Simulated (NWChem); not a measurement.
# Energy and gradient calculation, with input and output: C$_{2}$H$_{6}$ClSi$_{2}$

- system: C$_{2}$H$_{6}$ClSi$_{2}$, multiplicity 2, SMILES [SiH2]C=C[SiH2]Cl
- method: HF/def2-SVP, UHF (NWChem 7.3.0)

The geometry comes from this level: PBE0-D4/def2-TZVP.

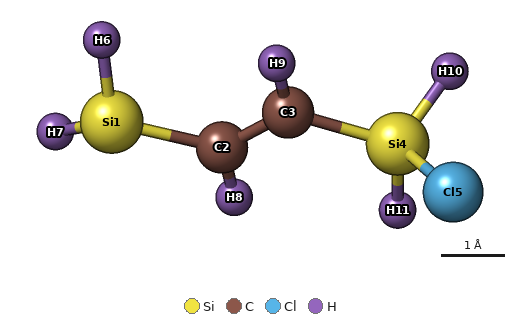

**Figure 1.** The structure (ball-and-stick view, seen at a tilt; atoms are numbered from 1 in the order of the input). Bond lengths as drawn: Cl–Si 2.06 Å, C–C 1.35 Å, C–H 1.09 Å, C–Si 1.84 to 1.85 Å and H–Si 1.48 to 1.49 Å.

Key numbers

```tsv
quantity	value
outcome	converged
total energy	−1116.205620 hartree
basis functions	112
largest force	0.646 eV/Å
⟨S²⟩	0.918
dipole moment	1.79 D
hardware	1 thread of AMD EPYC (Zen 5), 16 GiB of memory available, shared host
wall time	29 s
peak memory	0.1 GiB
```

Remarks

⟨S²⟩ is 0.92 against 0.75 for a pure state: the solution is spin-contaminated.

Input file
```python
from ase import Atoms
from ase.calculators.nwchem import NWChem

mol = Atoms(['Si', 'C', 'C', 'Si', 'Cl', 'H', 'H', 'H', 'H', 'H', 'H'], positions=[
    [-0.551800, 1.527700, 1.960600],
    [-0.587800, 0.448600, 0.476400],
    [0.489800, -0.176600, -0.037600],
    [0.374300, -1.301000, -1.500700],
    [0.975400, -3.204800, -0.987000],
    [0.811900, 2.025500, 2.275100],
    [-1.578300, 2.600400, 1.950800],
    [-1.562100, 0.253900, 0.025500],
    [1.466300, -0.003800, 0.415600],
    [1.263700, -0.864800, -2.604300],
    [-1.036100, -1.362000, -1.953900],
])

calc = NWChem(
    label='nw',
    theory='scf',
    memory='2200 mb',
    basis='def2-SVP',
    basispar='spherical bse',
    scf={'nopen': '1', 'uhf': None, 'thresh': '1e-08', 'maxiter': '80'},
)
mol.calc = calc

forces = mol.get_forces()
print(f"energy = {mol.get_potential_energy():.6f} eV")
print("forces (eV/A):")
for s, f in zip(mol.symbols, forces):
    print(f"{s:2s} {f[0]:10.5f} {f[1]:10.5f} {f[2]:10.5f}")
```

File nw.nwi
```
title "nw"

permanent_dir nw

scratch_dir nw

start nw

geometry units angstrom nocenter noautosym noautoz
  Si -5.5179999999999996e-01 1.5277000000000001e+00 1.9605999999999999e+00
  C  -5.8779999999999999e-01 4.4860000000000000e-01 4.7639999999999999e-01
  C  4.8980000000000001e-01 -1.7660000000000001e-01 -3.7600000000000001e-02
  Si 3.7430000000000002e-01 -1.3009999999999999e+00 -1.5006999999999999e+00
  Cl 9.7540000000000004e-01 -3.2048000000000001e+00 -9.8699999999999999e-01
  H  8.1189999999999996e-01 2.0255000000000001e+00 2.2751000000000001e+00
  H  -1.5783000000000000e+00 2.6004000000000000e+00 1.9508000000000001e+00
  H  -1.5621000000000000e+00 2.5390000000000001e-01 2.5499999999999998e-02
  H  1.4662999999999999e+00 -3.8000000000000000e-03 4.1560000000000002e-01
  H  1.2637000000000000e+00 -8.6480000000000001e-01 -2.6042999999999998e+00
  H  -1.0361000000000000e+00 -1.3620000000000001e+00 -1.9539000000000000e+00
end

memory 2200 mb

basis spherical bse noprint
   * library def2-SVP
end

scf
  nopen 1
  uhf
  thresh 1e-08
  maxiter 80
end

task scf gradient
```

Command:
```bash
export ASE_NWCHEM_COMMAND="nwchem PREFIX.nwi > PREFIX.nwo"
python run.py
```

Output
```
energy = -30373.502010 eV
forces (eV/A):
Si   -0.02026    0.29336    0.52476
C    -0.60292    0.22857   -0.03810
C     0.58400   -0.16167   -0.05461
Si   -0.13334    0.08202   -0.56621
Cl    0.11575   -0.38176    0.10274
H    -0.12033    0.00807   -0.06284
H     0.10881   -0.06541   -0.04201
H     0.07682    0.01476    0.04407
H    -0.06279   -0.00668   -0.02617
H    -0.10850   -0.01841    0.10264
H     0.16275    0.00720    0.01574
```

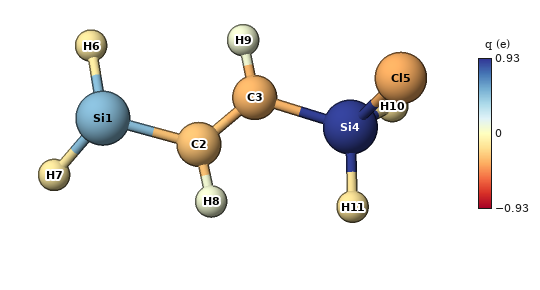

**Figure 2.** Mulliken charges, as the colour of each atom (ball-and-stick view, seen on its broad side; atoms are numbered from 1 in the order of the input). By element: Si +0.48 to +0.89, C −0.33 to −0.29, Cl −0.36 and H −0.15 to +0.07 e.
